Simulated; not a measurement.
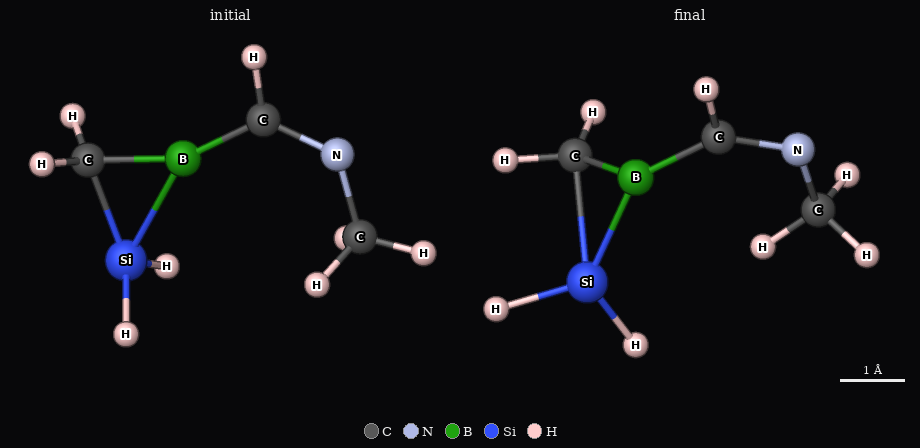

The structure of C$_{3}$H$_{8}$BNSi before (left) and after (right) a relaxation, at one scale.

The picture is a ball-and-stick view, seen at a tilt.

The run was meant to prepare an end point of a later path (torsion) calculation, from a guessed geometry; whether the relaxed structure still is that end point isn't judged here.

Computed with RKS revPBE-D4/6-31G*. Settings: no spin polarisation; force threshold 0.015 eV/Å; at most 40 steps.

Q: Summarise the run.

A: The relaxation stopped without meeting its thresholds, so the last structure isn't shown to be converged. It used up its limit of 40 steps. After 38 accepted moves (39 points after the start) the energy has fallen by 29.4 kcal/mol. Largest force component: 3.6 eV/Å at the start, 0.085 eV/Å at the end. The line search rejected the trial step at point 35 of the run, counted from 0. The atom that moves furthest after the best rigid fit is an H atom (1.80 Å). By element the largest moves are H 1.80 Å, Si 0.85 Å, C 0.66 Å, B 0.55 Å, N 0.11 Å. Near-neighbour distances that change, for instance: C–Si 1.776 → 2.044 Å, B–Si 2.109 → 1.949 Å, C–H 1.047 → 1.107 Å, B–C 1.573 → 1.514 Å. Bond angles that change, for instance: Si–C–H 113.8° → 90.5°, Si–C–H 114.6° → 136.9°, C–B–C 156.3° → 135.4°. Among other motions, torsion angles change about C–N by about 50°.

The revPBE-D4/6-31G* relaxation behind this (14 atoms in its input) lasted 1.8 min of wall time on 2 threads of Arm Neoverse V1, with a peak memory of 0.14 GiB. Command: `dft run input.yaml --threads 2 --pin off --max-ram 3072MiB --backend cpu --events-out ev --progress --plain --runs-dir out`. The host was shared, and the program was a development build.
